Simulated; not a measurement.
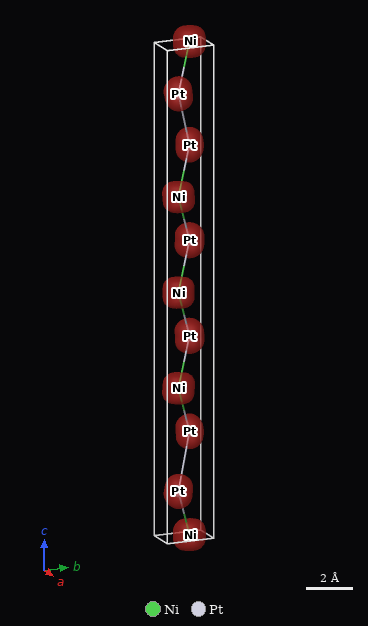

*Ni$_{2}$Pt$_{3}$. Isosurface of the spin density at +0.08 e/Å³ (red), seen slightly off an axis. Sticks mark near contacts.*

Space group P-6m2; a structure generated by program, which may or may not match a known phase; spin-polarised.

Method: DFT PBE, scalar-relativistic, plane waves, PAW.

In a PAW calculation such maps are meaningful between the atoms, not at the nuclei.

### Describe the spin distribution.

The largest spin moments sit on Ni: +0.9 μB (×4); Pt: +0.3 μB (×2) in one cell of 10 atoms, with smaller moments on other sites: Pt (up to +0.29 μB): parallel main moments (a ferromagnetic arrangement) in this solution. The cell of the calculation (10 atoms) carries 5.2 μB of net spin moment.

The PBE cell relaxation behind this (10 atoms in its input) took 5.5 min of wall time on 4 threads of Intel Xeon 6975P-C (Granite Rapids), with a peak memory of 1.9 GiB. The host was shared, so the time is rough. The program was a development build.
